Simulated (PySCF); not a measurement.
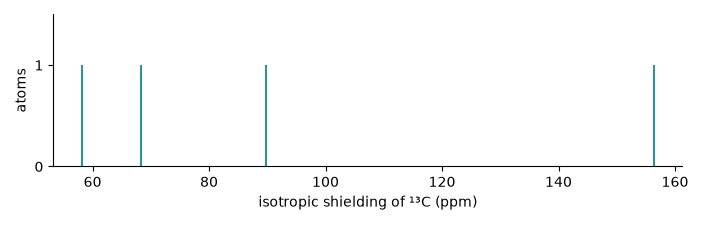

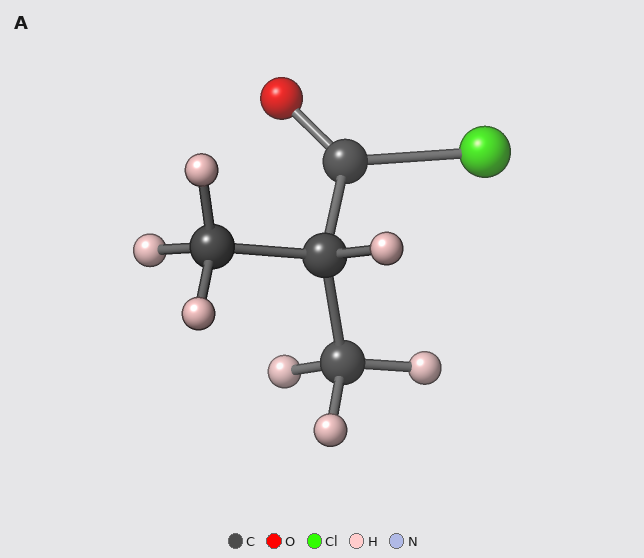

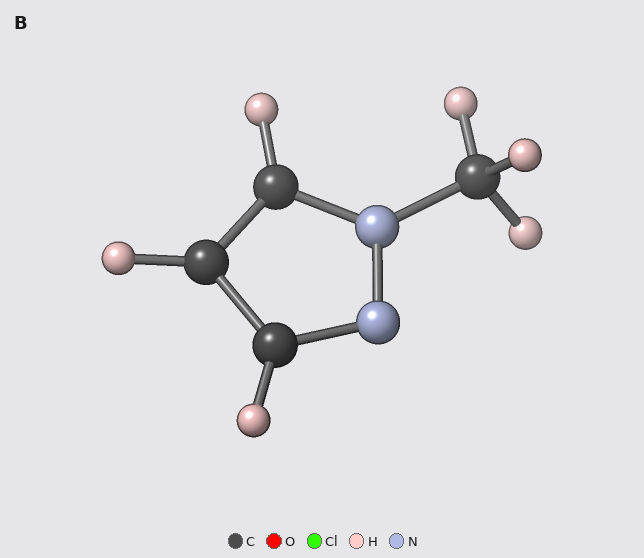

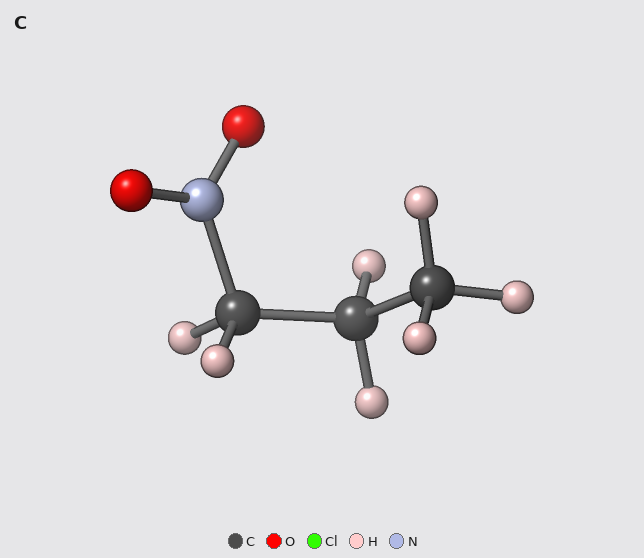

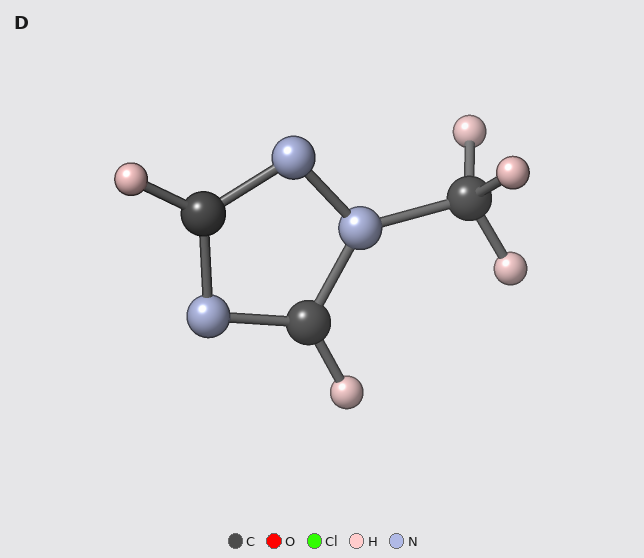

The sticks are computed shieldings of one of the molecules, for one fixed geometry (PBE0-D3(BJ)/def2-SVP) without averaging over rotations. Low shielding means a high chemical shift. Method: GIAO PBE0/def2-SVP NMR shielding, non-relativistic, gas phase (PySCF 2.14.0).

### Which molecule gives this pattern?

B, `Cn1cccn1`. Its 4 C atoms give lines at 58.1, 68.3, 89.8, 156.4 ppm.

Timing: 4 timed runs behind this (PBE0/def2-SVP NMR shielding; inputs of 11 to 13 atoms) took 7.1 to 11 s of wall time each, on one thread of Arm Neoverse V1. The hosts were shared with other jobs.
